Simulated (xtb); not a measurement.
## Run report: C4H7GeN, geometry relaxation (part 1 of 3)

System: C4H7GeN, SMILES C=C(C#N)[CH2][GeH3].
Method: GFN2-xTB (xtb 6.7.1).

The geometry comes from this level: GFN2-xTB.

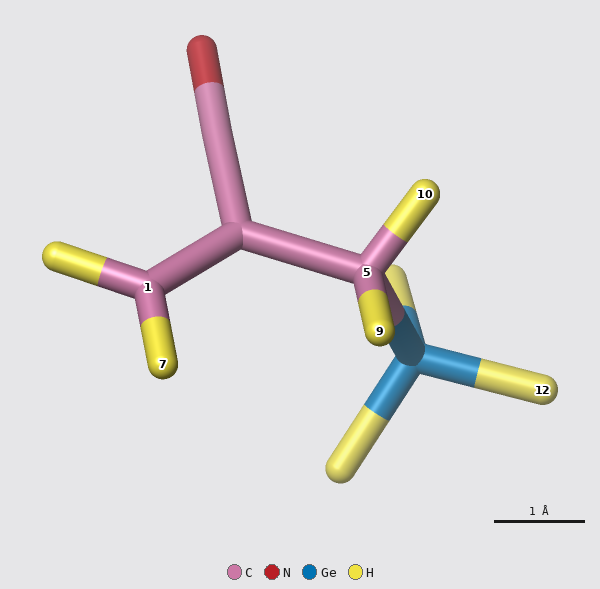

*The starting structure (stick view, seen at an oblique angle; atoms are numbered from 1 in the order of the input). Sticks mark near contacts.*

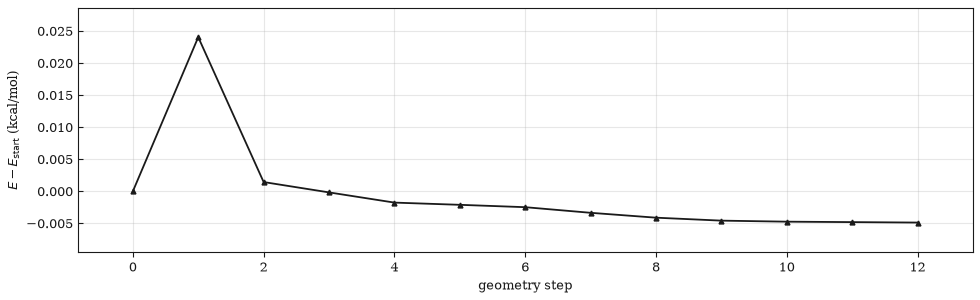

*Progress of the relaxation, step by step (steps are counted from 0).*

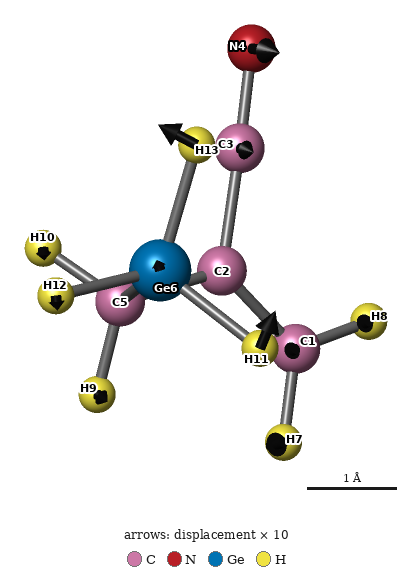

*The starting structure with the displacements as black arrows, magnified 10 times (ball-and-stick view, seen at an oblique angle). The two geometries are laid on each other by the best rigid fit.*

The atom that moves furthest after the best rigid fit is H13 (0.050 Å). By element the largest moves are H 0.050 Å, N 0.048 Å, C 0.024 Å, Ge 0.013 Å. Over 12 geometry steps the energy falls by next to nothing (0.0 kcal/mol). (Atoms are counted from 1 in the order of the input.)

The input that produced these results follows, with the program's output.

Input (mol.coord):
```
$coord
      0.285839973611     -1.352779343575     -3.561207779119  c
      1.143303202660     -0.456671215277     -1.369201063598  c
      3.152516710146     -1.698126792850     -0.107544313752  c
      4.788017979226     -2.652873122795      0.945278802060  n
      0.092124148576      1.786509283699     -0.019672048957  c
     -2.046724571060      0.696496357753      2.867697188642  ge
     -1.244913776381     -0.439947139074     -4.545490528391  h
      1.089219240973     -3.009369956205     -4.427817282611  h
     -1.031053470857      2.928470780810     -1.318235150016  h
      1.626241611069      2.956741083634      0.713031461344  h
     -4.270044048466     -0.759688799361      1.909757221547  h
     -2.987600311250      2.954416720501      4.282308371014  h
     -0.596926688247     -0.953177857261      4.631114019098  h
$end
```

Command:
```bash
xtb mol.coord --gfn 2 -o vtight -c 0 --parallel 1 > run.log
```

What the program printed:
```
* xtb version 6.7.1
   ID    Z sym.   atoms
    1    6 c      1-3, 5
    2    7 n      4
    3   32 ge     6
    4    1 h      7-13

           -------------------------------------------------
          |                Calculation Setup                |
           -------------------------------------------------

          program call               : xtb mol.coord --gfn 2 -o vtight -c 0 --parallel 1
          coordinate file            : mol.coord
          omp threads                :                     1

           -------------------------------------------------
          |                 G F N 2 - x T B                 |
           -------------------------------------------------

      * Hamiltonian:
        H0-scaling (s, p, d)           1.850000    2.230000    2.230000
        zeta-weighting                 0.500000
      * Dispersion:
        s8                             2.700000
        a1                             0.520000
        a2                             5.000000
        s9                             5.000000
      * Repulsion:
        kExp                           1.500000    1.000000
        rExp                           1.000000
      * Coulomb:
        alpha                          2.000000
        third order                    shell-resolved
        anisotropic                    true
        a3                             3.000000
        a5                             4.000000
        cn-shift                       1.200000
        cn-exp                         4.000000
        max-rad                        5.000000

          ...................................................
          :                      SETUP                      :
          :.................................................:
          :  # basis functions                  37          :
          :  # atomic orbitals                  36          :
          :  # shells                           20          :
          :  # electrons                        32          :
          :  max. iterations                   250          :
          :  Hamiltonian                  GFN2-xTB          :
          :  restarted?                      false          :
          :  GBSA solvation                  false          :
          :  PC potential                    false          :
          :  electronic temp.          300.0000000     K    :
          :  accuracy                    1.0000000          :
          :  -> integral cutoff          0.2500000E+02      :
          :  -> integral neglect         0.1000000E-07      :
          :  -> SCF convergence          0.1000000E-05 Eh   :
          :  -> wf. convergence          0.1000000E-03 e    :
          :  Broyden damping             0.4000000          :
          :  net charge                          0          :
          :  unpaired electrons                  0          :
          ...................................................

 iter      E             dE          RMSdq      gap      omega  full diag
   1    -17.1152319 -0.171152E+02  0.456E+00    4.09       0.0  T
   2    -17.1317326 -0.165007E-01  0.545E+00    4.11       1.0  T
   3    -17.1822752 -0.505426E-01  0.329E+00    4.06       1.0  T
   4    -17.1823361 -0.608945E-04  0.128E+00    3.75       1.0  T
   5    -17.1869208 -0.458465E-02  0.259E-01    3.82       1.0  T
   6    -17.1874009 -0.480116E-03  0.122E-01    3.83       1.0  T
   7    -17.1874259 -0.249728E-04  0.364E-02    3.83       1.0  T
   8    -17.1874253  0.540112E-06  0.195E-02    3.83       1.4  T
   9    -17.1874277 -0.232894E-05  0.959E-03    3.83       2.9  T
  10    -17.1874279 -0.206754E-06  0.209E-03    3.83      13.3  T
  11    -17.1874279 -0.449562E-08  0.549E-04    3.83      50.5  T
  12    -17.1874279 -0.895845E-09  0.263E-04    3.83     105.4  T

   *** convergence criteria satisfied after 12 iterations ***

         #    Occupation            Energy/Eh            Energy/eV
      -------------------------------------------------------------
         1        2.0000           -0.6594126             -17.9435
       ...           ...                  ...                  ...
        10        2.0000           -0.4781063             -13.0099
        11        2.0000           -0.4712837             -12.8243
        12        2.0000           -0.4554158             -12.3925
        13        2.0000           -0.4498217             -12.2403
        14        2.0000           -0.4486180             -12.2075
        15        2.0000           -0.4241421             -11.5415
        16        2.0000           -0.4124166             -11.2224 (HOMO)
        17                         -0.2715133              -7.3883 (LUMO)
        18                         -0.2099871              -5.7140
        19                         -0.1538508              -4.1865
        20                         -0.1201649              -3.2699
        21                         -0.1143026              -3.1103
       ...                                ...                  ...
        36                          1.1741791              31.9510
      -------------------------------------------------------------
                  HL-Gap            0.1409033 Eh            3.8342 eV
             Fermi-level           -0.3419650 Eh           -9.3053 eV

 SCC (total)                   0 d,  0 h,  0 min,  0.015 sec
 SCC setup                      ...        0 min,  0.000 sec (  1.119%)
 Dispersion                     ...        0 min,  0.000 sec (  0.822%)
 classical contributions        ...        0 min,  0.000 sec (  0.253%)
 integral evaluation            ...        0 min,  0.002 sec ( 15.040%)
 iterations                     ...        0 min,  0.008 sec ( 49.438%)
 molecular gradient             ...        0 min,  0.005 sec ( 32.060%)
 printout                       ...        0 min,  0.000 sec (  1.182%)

         :::::::::::::::::::::::::::::::::::::::::::::::::::::
         ::                     SUMMARY                     ::
         :::::::::::::::::::::::::::::::::::::::::::::::::::::
         :: total energy             -16.896212485788 Eh    ::
         :: gradient norm              0.000969068641 Eh/a0 ::
         :: HOMO-LUMO gap              3.834173522130 eV    ::
         ::.................................................::
         :: SCC energy               -17.187405744036 Eh    ::
         :: -> isotropic ES            0.007241643281 Eh    ::
         :: -> anisotropic ES          0.003275258310 Eh    ::
         :: -> anisotropic XC          0.023545755325 Eh    ::
         :: -> dispersion             -0.008856766896 Eh    ::
         :: repulsion energy           0.291193258248 Eh    ::
         :: add. restraining           0.000000000000 Eh    ::
         :: total charge              -0.000000000000 e     ::
         :::::::::::::::::::::::::::::::::::::::::::::::::::::

      -----------------------------------------------------------
     |                   =====================                   |
     |                        A N C O P T                        |
     |                   =====================                   |
     |               Approximate Normal Coordinate               |
     |                Rational Function Optimizer                |
      -----------------------------------------------------------
      -----------------------------------------------------------
     |                   =====================                   |
     |                        A N C O P T                        |
     |                   =====================                   |
     |               Approximate Normal Coordinate               |
     |                Rational Function Optimizer                |
      -----------------------------------------------------------

          ...................................................
          :                      SETUP                      :
          :.................................................:
          :   optimization level         verytight          :
          :   max. optcycles                   260          :
          :   ANC micro-cycles                  20          :
          :   degrees of freedom                33          :
          :.................................................:
          :   RF solver                   davidson          :
          :   write xtbopt.log                true          :
          :   linear?                        false          :
          :   energy convergence         0.1000000E-06 Eh   :
          :   grad. convergence          0.2000000E-03 Eh/α :
          :   maxmium RF displ.          1.0000000          :
          :   Hlow (freq-cutoff)         0.1000000E-01      :
          :   Hmax (freq-cutoff)         5.0000000          :
          :   S6 in model hess.         20.0000000          :
          ...................................................

generating ANC from exact Hessian ...
Using Lindh-Hessian (1995)
 Shifting diagonal of input Hessian by    9.2876170770436091E-003
 Lowest  eigenvalues of input Hessian
    0.000000    0.000000    0.000000    0.000000    0.000000    0.000000
    0.010000    0.010365    0.011466    0.013499    0.017975    0.018438
    0.021885    0.025236    0.027300    0.030580    0.031067    0.034672
 Highest eigenvalues
    0.844733    1.091750    1.154005    1.478482    1.918443    2.614363

........................................................................
.............................. CYCLE    1 ..............................
........................................................................

 iter      E             dE          RMSdq      gap      omega  full diag
   1    -17.1874279 -0.171874E+02  0.570E-05    3.83       0.0  T
   2    -17.1874279  0.106581E-13  0.225E-05    3.83    1232.2  T
   3    -17.1874279 -0.162004E-11  0.342E-05    3.83     810.8  T
     SCC iter.                  ...        0 min,  0.003 sec
     gradient                   ...        0 min,  0.005 sec
 * total energy  :   -16.8962125 Eh     change       -0.1027018E-09 Eh
   gradient norm :     0.0009691 Eh/α   predicted     0.0000000E+00 (-100.00%)
   displ. norm   :     0.0404095 α      lambda       -0.1313367E-04
   maximum displ.:     0.0230875 α      in ANC's #1, #4, #2, ...

........................................................................
.............................. CYCLE    2 ..............................
........................................................................

 iter      E             dE          RMSdq      gap      omega  full diag
   1    -17.1875087 -0.171875E+02  0.133E-01    3.84       0.0  T
   2    -17.1875108 -0.212963E-05  0.741E-02    3.84       1.0  T
   3    -17.1875108  0.161402E-07  0.953E-03    3.84       2.9  T
   4    -17.1875116 -0.850620E-06  0.414E-03    3.84       6.7  T
   5    -17.1875117 -0.658261E-07  0.941E-04    3.84      29.5  T
   6    -17.1875117 -0.176307E-08  0.317E-04    3.84      87.6  T
     SCC iter.                  ...        0 min,  0.005 sec
     gradient                   ...        0 min,  0.005 sec
 * total energy  :   -16.8961741 Eh     change        0.3834500E-04 Eh
   gradient norm :     0.0032664 Eh/α   predicted    -0.6572357E-05 (-117.14%)
   displ. norm   :     0.0224029 α      lambda       -0.5456536E-04
   maximum displ.:     0.0136992 α      in ANC's #4, #2, #1, ...

........................................................................
.............................. CYCLE    3 ..............................
........................................................................

 iter      E             dE          RMSdq      gap      omega  full diag
   1    -17.1877978 -0.171878E+02  0.763E-02    3.84       0.0  T
   2    -17.1877985 -0.716894E-06  0.423E-02    3.84       1.0  T
   3    -17.1877986 -0.723608E-07  0.478E-03    3.84       5.8  T
   4    -17.1877988 -0.206103E-06  0.194E-03    3.84      14.3  T
   5    -17.1877988 -0.167308E-07  0.630E-04    3.84      44.0  T
   6    -17.1877988 -0.563940E-09  0.131E-04    3.84     211.3  T
     SCC iter.                  ...        0 min,  0.004 sec
     gradient                   ...        0 min,  0.005 sec
 * total energy  :   -16.8962102 Eh     change       -0.3601302E-04 Eh
   gradient norm :     0.0011968 Eh/α   predicted    -0.2729533E-04 ( -24.21%)
   displ. norm   :     0.0190195 α      lambda       -0.1079024E-04
   maximum displ.:     0.0101869 α      in ANC's #4, #2, #14, ...
```

Cost: the xtb run behind this (13 atoms in its input) took 0.24 s (wall time) on one thread of Intel Xeon at 2.7 GHz. The host was shared with other jobs, which can slow a run.
